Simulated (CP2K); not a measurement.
# MP2/cc-pVDZ run of C3H10Si (SMILES C[SiH](C)C)

What is the energy change on altering one bond length of C3H10Si at MP2/cc-pVDZ? 

The results are computed with CP2K 2026.2.

## 1. The molecule

The species is C3H10Si (14 atoms), typed as a singlet with charge 0. As SMILES, `C[SiH](C)C`. The shape is that of a PBE0-D4/def2-TZVP optimisation.

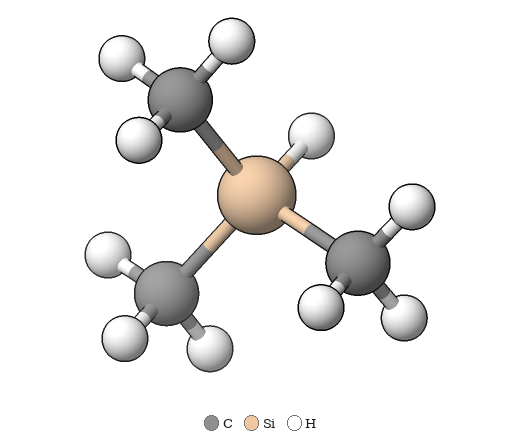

The structure, seen from a chosen angle (carbon grey, silicon light orange, hydrogen white).

## 2. A single-point energy at MP2/cc-pVDZ

qs.inp reads:

```
&GLOBAL
  PROJECT qs
  RUN_TYPE ENERGY
  PRINT_LEVEL MEDIUM
&END GLOBAL

&FORCE_EVAL
  METHOD QS
  &DFT
    BASIS_SET_FILE_NAME ./cc_pvdz.basis
    POTENTIAL_FILE_NAME POTENTIAL
    &QS
      METHOD GAPW
      EPS_DEFAULT 1.0E-10
    &END QS
    &MGRID
      CUTOFF 280
      REL_CUTOFF 50
      NGRIDS 4
    &END MGRID
    &POISSON
      PERIODIC NONE
      POISSON_SOLVER MULTIPOLE
    &END POISSON
    &SCF
      SCF_GUESS ATOMIC
      EPS_SCF 1.0E-07
      MAX_SCF 150
      ADDED_MOS 10
      &DIAGONALIZATION
        ALGORITHM STANDARD
      &END DIAGONALIZATION
      &MIXING
        METHOD DIRECT_P_MIXING
        ALPHA 0.4
      &END MIXING
    &END SCF
    &XC
      &XC_FUNCTIONAL NONE
      &END XC_FUNCTIONAL
      &HF
        FRACTION 1
        &SCREENING
          EPS_SCHWARZ 1.0E-10
        &END SCREENING
        &MEMORY
          MAX_MEMORY 1050
        &END MEMORY
      &END HF
      &WF_CORRELATION
        &MP2
          METHOD DIRECT_CANONICAL
        &END MP2
        MEMORY 900
      &END WF_CORRELATION
    &END XC
    &PRINT
      &MOMENTS
        PERIODIC F
        REFERENCE COM
        MAX_MOMENT 1
      &END MOMENTS
      &MO ON
        ENERGIES T
        OCCUPATION_NUMBERS T
        NDIGITS 6
        &EACH
          QS_SCF 0
        &END EACH
        ADD_LAST NUMERIC
      &END MO
      &LOWDIN ON
      &END LOWDIN
      &HIRSHFELD OFF
      &END HIRSHFELD
    &END PRINT
  &END DFT
  &SUBSYS
    &CELL
      ABC 10.9 11.5 10.7
      PERIODIC NONE
    &END CELL
    &COORD
      C      4.422750     6.989800     4.283950
      Si     5.040750     5.892600     5.671250
      C      6.618950     6.591300     6.400150
      C      5.328250     4.150500     5.044750
      H      3.491450     6.604400     3.861450
      H      4.233650     8.005900     4.639250
      H      5.157950     7.048500     3.476450
      H      4.000050     5.847900     6.742750
      H      7.408550     6.640700     5.645150
      H      6.981350     5.970700     7.223550
      H      6.461350     7.601300     6.786650
      H      4.410750     3.723200     4.632550
      H      6.086450     4.139900     4.256650
      H      5.671450     3.494100     5.848350
    &END COORD
    &KIND C
      BASIS_SET cc-pVDZ
      POTENTIAL ALL
      LEBEDEV_GRID 194
      RADIAL_GRID 100
    &END KIND
    &KIND Si
      BASIS_SET cc-pVDZ
      POTENTIAL ALL
      LEBEDEV_GRID 194
      RADIAL_GRID 100
    &END KIND
    &KIND H
      BASIS_SET cc-pVDZ
      POTENTIAL ALL
      LEBEDEV_GRID 194
      RADIAL_GRID 100
    &END KIND
  &END SUBSYS
&END FORCE_EVAL
```

Run with:

```console
$ OMP_NUM_THREADS=1 cp2k.psmp -i qs.inp -o qs.out
```

Standard output, shortened:

```text
CP2K| version string:                                       CP2K version 2026.2
[...]
 GLOBAL| Method name                                                        CP2K
[...]
 GLOBAL| Run type                                                         ENERGY
[...]
 DFT| Spin restricted Kohn-Sham (RKS) calculation                            RKS
 DFT| Multiplicity                                                             1
[...]
 DFT| Charge                                                                   0
[...]
 QS| Method:                                                                GAPW
[...]
 QS| Density cutoff [a.u.]:                                                140.0
[...]
 QS| Relative density cutoff [a.u.]:                                        25.0
[...]
                             - Atoms:                                         14
[...]
                             - Spherical basis functions:                    110
[...]
 Number of electrons:                                                         42
[...]
     1 P_Mix/Diag. 0.40E+00   10.7     0.89259434      -409.6103899214 -4.10E+02
[...]
    16 DIIS/Diag.  0.13E-07    0.6     0.00000003      -408.3881224188  2.27E-13
  *** SCF run converged in    16 steps ***
[...]
  Overlap energy of the core charge distribution:               0.00000733063900
  Self energy of the core charge distribution:               -227.10338669057509
  Core Hamiltonian energy:                                   -178.92970427278101
  Hartree energy:                                              72.77899509699861
  Exchange-correlation energy:                                  0.00000000000000
  Hartree-Fock Exchange energy:                               -39.56889288319443
[...]
                     Mulliken Population Analysis
 #  Atom  Element  Kind  Atomic population                           Net charge
       1     C        1          6.301863                             -0.301863
       2     Si       2         13.351354                              0.648646
       3     C        1          6.301760                             -0.301760
       4     C        1          6.301768                             -0.301768
       5     H        3          0.953446                              0.046554
       6     H        3          0.953379                              0.046621
       7     H        3          0.957751                              0.042249
       8     H        3          1.149363                             -0.149363
       9     H        3          0.957763                              0.042237
      10     H        3          0.953459                              0.046541
      11     H        3          0.953413                              0.046587
      12     H        3          0.953410                              0.046590
[...]
  Dipole moment [Debye]
    X=  0.3990873E+00 Y=  0.1730035E-01 Z= -0.4106267E+00  Total=      0.5728737
[...]
 ENERGY| Total FORCE_EVAL ( QS ) energy [hartree]           -408.951160409155534
[...]
```

Wall time 38 s (1 thread of Arm Neoverse V1, shared host); peak memory 0.7 GiB.

## 3. The distorted shape

job.inp reads:

```
&GLOBAL
  PROJECT job
  RUN_TYPE ENERGY
  PRINT_LEVEL MEDIUM
&END GLOBAL

&FORCE_EVAL
  METHOD Quickstep
  &DFT
    BASIS_SET_FILE_NAME ./cc_pvdz.basis
    POTENTIAL_FILE_NAME POTENTIAL
    # Quickstep
    &QS
      METHOD GAPW
      EPS_DEFAULT 1.0E-10
    &END QS
    # real-space grids
    &MGRID
      CUTOFF 280
      REL_CUTOFF 50
      NGRIDS 4
    &END MGRID
    &POISSON
      PERIODIC NONE
      POISSON_SOLVER MULTIPOLE
    &END POISSON
    # self-consistent field
    &SCF
      SCF_GUESS ATOMIC
      EPS_SCF 1.0E-07
      MAX_SCF 100
      ADDED_MOS 3
      &DIAGONALIZATION
        ALGORITHM STANDARD
      &END DIAGONALIZATION
      &MIXING
        METHOD DIRECT_P_MIXING
        ALPHA 0.4
      &END MIXING
    &END SCF
    &XC
      &XC_FUNCTIONAL NONE
      &END XC_FUNCTIONAL
      &HF
        FRACTION 1
        &SCREENING
          EPS_SCHWARZ 1.0E-10
        &END SCREENING
        &MEMORY
          MAX_MEMORY 1050
        &END MEMORY
      &END HF
      &WF_CORRELATION
        &MP2
          METHOD DIRECT_CANONICAL
        &END MP2
        MEMORY 900
      &END WF_CORRELATION
    &END XC
    &PRINT
      &MOMENTS
        PERIODIC F
        REFERENCE COM
        MAX_MOMENT 1
      &END MOMENTS
      &MO ON
        ENERGIES T
        OCCUPATION_NUMBERS T
        NDIGITS 6
        &EACH
          QS_SCF 0
        &END EACH
        ADD_LAST NUMERIC
      &END MO
      &LOWDIN ON
      &END LOWDIN
      &HIRSHFELD OFF
      &END HIRSHFELD
    &END PRINT
  &END DFT
  &SUBSYS
    &CELL
      ABC 11 11.7 11
      PERIODIC NONE
    &END CELL
    &COORD
      C      4.426407     7.172078     4.329917
      Si     5.137094     5.910321     5.925283
      C      6.715294     6.609022     6.654183
      C      5.424594     4.168221     5.298783
      H      3.495106     6.786678     3.907417
      H      4.237306     8.188178     4.685217
      H      5.161606     7.230778     3.522417
      H      4.096393     5.865622     6.996783
      H      7.504894     6.658421     5.899183
      H      7.077694     5.988421     7.477583
      H      6.557694     7.619022     7.040683
      H      4.507094     3.740922     4.886583
      H      6.182794     4.157621     4.510683
      H      5.767794     3.511822     6.102383
    &END COORD
    &KIND C
      BASIS_SET cc-pVDZ
      POTENTIAL ALL
      LEBEDEV_GRID 194
      RADIAL_GRID 100
    &END KIND
    &KIND Si
      BASIS_SET cc-pVDZ
      POTENTIAL ALL
      LEBEDEV_GRID 194
      RADIAL_GRID 100
    &END KIND
    &KIND H
      BASIS_SET cc-pVDZ
      POTENTIAL ALL
      LEBEDEV_GRID 194
      RADIAL_GRID 100
    &END KIND
  &END SUBSYS
&END FORCE_EVAL
```

Run with:

```console
$ OMP_NUM_THREADS=1 cp2k.psmp -i job.inp > job.out 2>&1
```

Standard output, shortened:

```text
CP2K| version string:                                       CP2K version 2026.2
[...]
 GLOBAL| Method name                                                        CP2K
[...]
 GLOBAL| Run type                                                         ENERGY
[...]
 DFT| Spin restricted Kohn-Sham (RKS) calculation                            RKS
 DFT| Multiplicity                                                             1
[...]
 DFT| Charge                                                                   0
[...]
 QS| Method:                                                                GAPW
[...]
 QS| Density cutoff [a.u.]:                                                140.0
[...]
 QS| Relative density cutoff [a.u.]:                                        25.0
[...]
                             - Atoms:                                         14
[...]
                             - Spherical basis functions:                    110
[...]
 Number of electrons:                                                         42
[...]
     1 P_Mix/Diag. 0.40E+00   10.3     0.88111088      -409.3415126039 -4.09E+02
[...]
    17 DIIS/Diag.  0.40E-07    0.7     0.00000005      -408.3717066352  2.84E-13
  *** SCF run converged in    17 steps ***
[...]
  Overlap energy of the core charge distribution:               0.00000732383769
  Self energy of the core charge distribution:               -227.10338669057509
  Core Hamiltonian energy:                                   -179.12906940918998
  Hartree energy:                                              72.98257207051418
  Exchange-correlation energy:                                  0.00000000000000
  Hartree-Fock Exchange energy:                               -39.48961827556874
[...]
  Dipole moment [Debye]
    X=  0.6371696E+00 Y= -0.3374169E+00 Z=  0.2093831E-02  Total=      0.7209990
[...]
 ENERGY| Total FORCE_EVAL ( QS ) energy [hartree]           -408.934643201721428
[...]
```

Wall time 38 s (1 thread of Arm Neoverse V1, shared host); peak memory 0.75 GiB.

## 4. What came out

At MP2/cc-pVDZ:

```
                                                                quantity          value
                                               first shape: total energy  -408.95116 Eh
    first shape: dipole moment (of the density that the program reports)         0.57 D
                        first shape: HOMO energy (Hartree–Fock orbitals)      -11.66 eV
                        first shape: LUMO energy (Hartree–Fock orbitals)        4.62 eV
                      first shape: HOMO–LUMO gap (Hartree–Fock orbitals)       16.28 eV
                                         first shape: correlation energy     -563.0 mEh
                                           distorted shape: total energy  -408.93464 Eh
distorted shape: dipole moment (of the density that the program reports)         0.72 D
                    distorted shape: HOMO energy (Hartree–Fock orbitals)      -10.71 eV
                    distorted shape: LUMO energy (Hartree–Fock orbitals)        4.60 eV
                  distorted shape: HOMO–LUMO gap (Hartree–Fock orbitals)       15.32 eV
                                     distorted shape: correlation energy     -562.9 mEh
      energy change with the C1–Si2 bond stretched from 1.874 to 2.155 Å       0.449 eV
```

In words: With the C1–Si2 bond stretched from 1.874 to 2.155 Å the energy rises by 0.45 eV (10.4 kcal/mol). The first shape isn't relaxed at this level, so the change isn't measured from a minimum.
